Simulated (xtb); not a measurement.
# CH3BClI: geometry relaxation (part 3 of 3)

CH3BClI; GFN2-xTB (xtb 6.7.1).  The settings are looser than a standard set-up, so the numbers are not reference values.

Log, continued:
```
         #    Occupation            Energy/Eh            Energy/eV
      -------------------------------------------------------------
         1        2.0000           -1.0776100             -29.3233
         2        2.0000           -0.7711800             -20.9849
         3        2.0000           -0.6275071             -17.0753
         4        2.0000           -0.5534873             -15.0612
         5        2.0000           -0.5385785             -14.6555
         6        2.0000           -0.5173097             -14.0767
         7        2.0000           -0.4808138             -13.0836
         8        2.0000           -0.4542853             -12.3617
         9        2.0000           -0.4535007             -12.3404
        10        2.0000           -0.4411832             -12.0052
        11        2.0000           -0.4352685             -11.8443
        12        2.0000           -0.4256924             -11.5837 (HOMO)
        13                         -0.2857564              -7.7758 (LUMO)
        14                         -0.2071002              -5.6355
        15                         -0.1630124              -4.4358
        16                         -0.0261720              -0.7122
        17                         -0.0205602              -0.5595
        18                         -0.0112721              -0.3067
        19                         -0.0058696              -0.1597
        20                         -0.0049942              -0.1359
        21                         -0.0025397              -0.0691
        22                          0.0028325               0.0771
        23                          0.0818912               2.2284
       ...                                ...                  ...
        29                          0.4579214              12.4607
      -------------------------------------------------------------
                  HL-Gap            0.1399361 Eh            3.8079 eV
             Fermi-level           -0.3557244 Eh           -9.6798 eV

     #   Z          covCN         q      C6AA      α(0)
     1   5 B        3.625     0.217    18.655     7.054
     2   6 C        3.659     0.036    20.247     6.457
     3  17 Cl       1.071    -0.140   103.548    15.568
     4  53 I        1.966    -0.020   373.432    33.359
     5   1 H        0.939    -0.085     5.062     3.518
     6   1 H        0.939    -0.081     4.935     3.473
     7   1 H        0.930     0.074     2.046     2.237

 Mol. C6AA /au·bohr⁶  :       1948.670371
 Mol. C8AA /au·bohr⁸  :     103938.003194
 Mol. α(0) /au        :         71.665395

Wiberg/Mayer (AO) data.
largest (>0.10) Wiberg bond orders for each atom

 ---------------------------------------------------------------------------
     #   Z sym  total        # sym  WBO       # sym  WBO       # sym  WBO
 ---------------------------------------------------------------------------
     1   5 B    3.356 --     6 H    0.981     5 H    0.970     2 C    0.968
                             4 I    0.411
     2   6 C    3.777 --     3 Cl   1.034     7 H    0.972     1 B    0.968
                             4 I    0.794
     3  17 Cl   1.147 --     2 C    1.034
     4  53 I    1.288 --     2 C    0.794     1 B    0.411
     5   1 H    0.993 --     1 B    0.970
     6   1 H    0.993 --     1 B    0.981
     7   1 H    0.995 --     2 C    0.972
 ---------------------------------------------------------------------------

Topologies differ in total number of bonds
Writing topology from bond orders to xtbtopo.mol

molecular dipole:
                 x           y           z       tot (Debye)
 q only:       -0.033       0.182      -0.464
   full:        0.880       0.306      -0.020       2.368
molecular quadrupole (traceless):
                xx          xy          yy          xz          yz          zz
 q only:        0.768       0.900      -0.632      -1.464       1.606      -0.136
  q+dip:       -3.010      -5.470      -1.070      -5.024      -1.370       4.080
   full:       -1.429      -4.115      -1.210      -3.475      -1.197       2.639

           -------------------------------------------------
          |                Geometry Summary                 |
           -------------------------------------------------

      molecular mass/u    :      188.2029957
   center of mass at/Å    :       -0.7992535      -0.9475524      -0.2032207
  moments of inertia/u·Å² :        0.6654266E+02   0.3392900E+03   0.3874296E+03
rotational constants/cm⁻¹ :        0.2533357E+00   0.4968502E-01   0.4351147E-01

 * 5 selected distances

     #   Z          #   Z                                           value/Å
     1   5 B        2   6 C                                       1.5599150
     2   6 C        3  17 Cl                                      1.7404676 (max)
Molecule has no symmetry elements
It seems to be the C1 point group
     1   5 B        5   1 H                                       1.1705662
     1   5 B        6   1 H                                       1.1697796
     2   6 C        7   1 H                                       1.0875982 (min)

 * 4 distinct bonds (by element types)

   Z      Z             #   av. dist./Å        max./Å        min./Å
   1 H    5 B           2     1.1701729     1.1705662     1.1697796
   1 H    6 C           1     1.0875982     1.0875982     1.0875982
   5 B    6 C           1     1.5599150     1.5599150     1.5599150
   6 C   17 Cl          1     1.7404676     1.7404676     1.7404676

           -------------------------------------------------
          |               Frequency Printout                |
           -------------------------------------------------
 projected vibrational frequencies (cm⁻¹)
eigval :       -0.00    -0.00     0.00     0.00     0.00     0.00
eigval :      161.98   275.34   307.43   438.32   615.38   697.32
eigval :      854.76   886.11   967.69  1029.81  1171.93  1215.51
eigval :     2629.82  2676.44  2974.69
 reduced masses (amu)
   1: 66.45   2: 67.24   3: 89.51   4: 65.88   5: 85.64   6: 32.91   7: 53.85   8: 18.36
   9: 18.11  10: 17.73  11: 15.48  12:  2.64  13:  5.26  14:  2.77  15:  3.75  16:  7.53
  17:  2.35  18:  3.79  19:  1.40  20:  2.14  21:  1.83
 IR intensities (km·mol⁻¹)
   1:  0.26   2:  0.60   3:  0.38   4:  0.30   5:  0.29   6:  0.68   7:  3.31   8:  4.34
   9:  4.69  10: 18.99  11:  7.75  12:  9.36  13: 17.74  14:160.36  15: 22.56  16: 29.28
  17: 58.47  18: 33.74  19: 44.73  20: 71.04  21:  4.01
 Raman intensities (Ä⁴*amu⁻¹)
   1:  0.00   2:  0.00   3:  0.00   4:  0.00   5:  0.00   6:  0.00   7:  0.00   8:  0.00
   9:  0.00  10:  0.00  11:  0.00  12:  0.00  13:  0.00  14:  0.00  15:  0.00  16:  0.00
  17:  0.00  18:  0.00  19:  0.00  20:  0.00  21:  0.00
 output can be read by thermo (or use thermo option).
 writing <g98.out> molden fake output.
 recommended (thermochemical) frequency scaling factor: 1.0
           -------------------------------------------------
          |             Thermodynamic Functions             |
           -------------------------------------------------

c1  symmetry found (for desy threshold:  0.10E+00) used in thermo

          ...................................................
          :                      SETUP                      :
          :.................................................:
          :  # frequencies                          15      :
          :  # imaginary freq.                       0      :
          :  linear?                             false      :
          :  only rotor calc.                    false      :
          :  symmetry                               c1      :
          :  rotational number                       1      :
          :  scaling factor                  1.0000000      :
          :  rotor cutoff                   50.0000000 cm⁻¹ :
          :  imag. cutoff                  -20.0000000 cm⁻¹ :
          :.................................................:

    mode    ω/cm⁻¹     T·S(HO)/kcal·mol⁻¹    T·S(FR)/kcal·mol⁻¹   T·S(vib)
   ------------------------------------------------------------------------
       1    161.98    -0.75330 ( 99.10%)    -0.70822 (  0.90%)    -0.75290
       2    275.34    -0.46584 ( 99.89%)    -0.55110 (  0.11%)    -0.46594
   ------------------------------------------------------------------------

   temp. (K)  partition function   enthalpy   heat capacity  entropy
                                   cal/mol     cal/K/mol   cal/K/mol   J/K/mol
 298.15  VIB   4.25                 1415.049     10.743      7.619
         ROT  0.226E+06              888.752      2.981     27.480
         INT  0.959E+06             2303.801     13.724     35.099
         TR   0.250E+28             1481.254      4.968     41.584
         TOT                        3785.0548    18.6925    76.6832   320.8425

       T/K    H(0)-H(T)+PV         H(T)/Eh          T*S/Eh         G(T)/Eh
   ------------------------------------------------------------------------
    298.15    0.603187E-02    0.445387E-01    0.364347E-01    0.810403E-02
   ------------------------------------------------------------------------

         :::::::::::::::::::::::::::::::::::::::::::::::::::::
         ::                  THERMODYNAMIC                  ::
         :::::::::::::::::::::::::::::::::::::::::::::::::::::
         :: total free energy         -13.244239159058 Eh   ::
         ::.................................................::
         :: total energy              -13.252343188542 Eh   ::
         :: zero point energy           0.038506817973 Eh   ::
         :: G(RRHO) w/o ZPVE           -0.030402788490 Eh   ::
         :: G(RRHO) contrib.            0.008104029483 Eh   ::
         :::::::::::::::::::::::::::::::::::::::::::::::::::::

optimized geometry written to: xtbopt.xyz

           -------------------------------------------------
          | TOTAL ENERGY              -13.252343188542 Eh   |
          | TOTAL ENTHALPY            -13.207804501782 Eh   |
          | TOTAL FREE ENERGY         -13.244239159058 Eh   |
          | GRADIENT NORM               0.002532172222 Eh/α |
          | HOMO-LUMO GAP               3.807853866247 eV   |
           -------------------------------------------------
########################################################################
[WARNING] Runtime exception occurred
-1- hessian_numhess: Hessian on incompletely optimized geometry!
########################################################################

------------------------------------------------------------------------
------------------------------------------------------------------------
 total:
 *  cpu-time:     0 d,  0 h,  0 min,  0.541 sec
 * ratio c/w:     0.570 speedup
 SCF:
 *  cpu-time:     0 d,  0 h,  0 min,  0.014 sec
 * ratio c/w:     0.506 speedup
 ANC optimizer:
 *  cpu-time:     0 d,  0 h,  0 min,  0.084 sec
 * ratio c/w:     0.496 speedup
 analytical hessian:
 *  cpu-time:     0 d,  0 h,  0 min,  0.401 sec
 * ratio c/w:     0.610 speedup
```

File xtbopt.xyz:
```
7
 energy: -13.252343188539 gnorm: 0.002532118747 xtb: 6.7.1
B           -0.29769268919580        0.83063086240946        0.05508447137393
C            0.54484971707625       -0.47472274405419       -0.08458835220390
Cl           1.16809054666318       -1.37616121742243        1.26752354943847
I           -1.53950090488339       -1.06283817829038       -0.64671570018960
H           -0.27003406462851        1.58741265499722       -0.83751916592118
H           -0.65765396144588        1.16117319982313        1.11788910577984
H            1.13578080291560       -0.70730518373545       -0.96752412796142
```

Standard error:
```
normal termination of xtb
```

Trajectory as extended XYZ (Å, eV, eV/Å), 7 frames, from step=0 to step=6:
```
7
Properties=species:S:1:pos:R:3 step=0 energy=-360.24088
B    -0.3033    0.8468    0.0699
C     0.5634   -0.4786   -0.1784
Cl    1.1463   -1.3597    1.3165
I    -1.5464   -1.0508   -0.6478
H    -0.2859    1.5588   -0.8317
H    -0.6237    1.1310    1.1169
H     1.1335   -0.6893   -0.9412
7
Properties=species:S:1:pos:R:3 step=1 energy=-360.56193
B    -0.3049    0.8534    0.0595
C     0.5393   -0.4656   -0.1210
Cl    1.1529   -1.3814    1.3003
I    -1.5096   -1.0679   -0.6609
H    -0.2957    1.5913   -0.8413
H    -0.6240    1.1502    1.1297
H     1.1258   -0.7218   -0.9622
7
Properties=species:S:1:pos:R:3 step=2 energy=-360.59598
B    -0.2829    0.8353    0.0518
C     0.5324   -0.4840   -0.1103
Cl    1.1757   -1.3545    1.2872
I    -1.5604   -1.0466   -0.6402
H    -0.2813    1.5954   -0.8395
H    -0.6600    1.1303    1.1188
H     1.1603   -0.7178   -0.9637
7
Properties=species:S:1:pos:R:3 step=3 energy=-360.60294
B    -0.2938    0.8371    0.0509
C     0.5445   -0.4598   -0.0914
Cl    1.1329   -1.3914    1.2589
I    -1.5237   -1.0852   -0.6319
H    -0.2724    1.6078   -0.8331
H    -0.6519    1.1598    1.1219
H     1.1482   -0.7102   -0.9710
7
Properties=species:S:1:pos:R:3 step=4 energy=-360.60592
B    -0.2989    0.8299    0.0604
C     0.5386   -0.4753   -0.0738
Cl    1.1859   -1.3657    1.2766
I    -1.5308   -1.0587   -0.6822
H    -0.2938    1.5771   -0.8405
H    -0.6375    1.1774    1.1277
H     1.1202   -0.7265   -0.9640
7
Properties=species:S:1:pos:R:3 step=5 energy=-360.61351
B    -0.2928    0.8330    0.0558
C     0.5448   -0.4768   -0.0892
Cl    1.1709   -1.3748    1.2719
I    -1.5418   -1.0543   -0.6461
H    -0.2775    1.5859   -0.8392
H    -0.6601    1.1561    1.1173
H     1.1404   -0.7109   -0.9663
7
Properties=species:S:1:pos:R:3 step=6 energy=-360.61463
B    -0.2977    0.8306    0.0551
C     0.5448   -0.4747   -0.0846
Cl    1.1681   -1.3762    1.2675
I    -1.5395   -1.0629   -0.6467
H    -0.2700    1.5874   -0.8375
H    -0.6577    1.1612    1.1179
H     1.1358   -0.7073   -0.9675
```

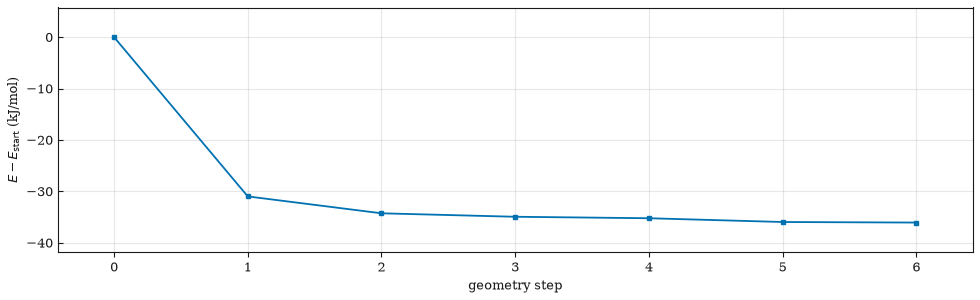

Fig. 1: Progress of the relaxation, step by step (steps are counted from 0).

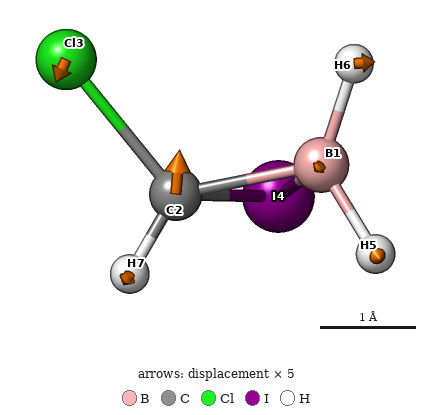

Fig. 2: The starting structure with the displacements as orange arrows, magnified 5 times (ball-and-stick view, seen at a tilt). The two geometries are laid on each other by the best rigid fit. Over 6 geometry steps the energy falls by 36.1 kJ/mol. C2 moves most after the best rigid fit: 0.096 Å. By element the largest moves are C 0.096 Å, Cl 0.055 Å, H 0.046 Å, B 0.023 Å, I 0.015 Å. Among the contacts that change: C2–H7 0.975 → 1.088 Å, C2–Cl3 1.831 → 1.740 Å, B1–C2 1.603 → 1.560 Å, B1–H6 1.131 → 1.170 Å. Among the angles that change: B1–C2–Cl3 116.3° → 123.9°, I4–C2–H7 109.4° → 104.2°, B1–C2–H7 128.0° → 123.0°. (Atoms are counted from 1 in the order of the input.)

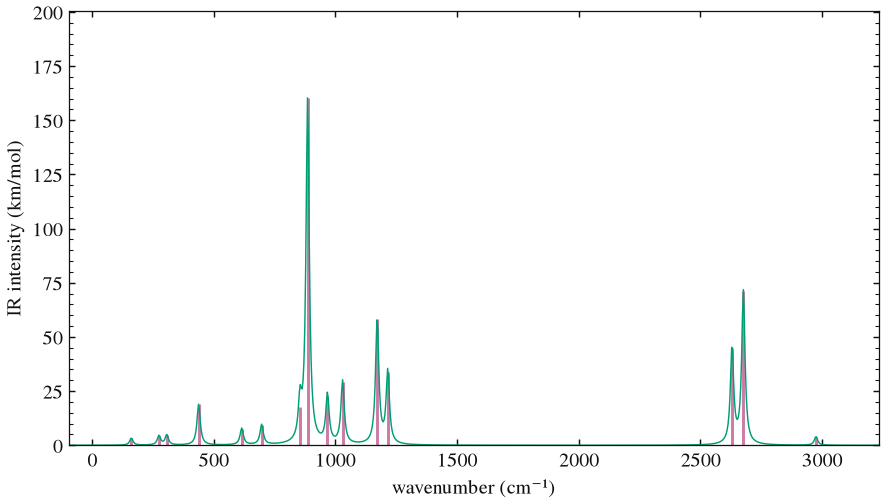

Fig. 3: Harmonic infrared spectrum, unscaled: sticks (degenerate modes added up, dark ones marked on the axis) with a Lorentzian envelope of 16 cm⁻¹ full width, scaled to the tallest stick. 15 modes from 162 to 2975 cm⁻¹, none imaginary. The strongest line is at 886 cm⁻¹ (160 km/mol). All modes, in cm⁻¹ (km/mol): 162 (3.3), 275 (4.3), 307 (4.7), 438 (19.0), 615 (7.7), 697 (9.4), 855 (17.7), 886 (160), 968 (23), 1030 (29), 1172 (58), 1216 (34), 2630 (45), 2676 (71), 2975 (4.0).

This output came from the following input.

The input (struc.xyz):
```
7
start
B     -0.30331000     0.84676000     0.06987000
C      0.56336000    -0.47864000    -0.17842000
Cl     1.14630000    -1.35970000     1.31649000
I     -1.54642000    -1.05077000    -0.64776000
H     -0.28590000     1.55880000    -0.83173000
H     -0.62372000     1.13100000     1.11687000
H      1.13353000    -0.68926000    -0.94117000
```

File xcontrol:
```
$chrg 0
$spin 0
$end
```

Command:
```bash
xtb struc.xyz --gfn 2 -I xcontrol --ohess loose > run.log
```

Key numbers:

| quantity | value |
| --- | --- |
| outcome | converged |
| electrons treated | 24 |
| total energy | −13.252343 hartree |
| dispersion energy | −0.005211 hartree |
| basis functions | 31 |
| HOMO | −11.58 eV |
| LUMO | −7.78 eV |
| zero-point energy | 0.038507 hartree |
| dipole moment | 2.37 D |
| wavenumbers, lowest and highest | 162 and 2975 cm⁻¹ |
| hardware | 1 thread of Intel Xeon @ 2.50GHz (Skylake/Cascade Lake), 189 GiB of memory available, shared host |
| wall time | 1.1 s |
| peak memory | 0.072 GiB |

Settings noted for this run: method = gfn2-xtb; task = optfreq; opt_level = loose; x = {}; partner = base. These settings are looser than, or depart from, a standard set-up, so the numbers are not reference values for this system. Notes on the run: -1- hessian_numhess: Hessian on incompletely optimized geometry!.
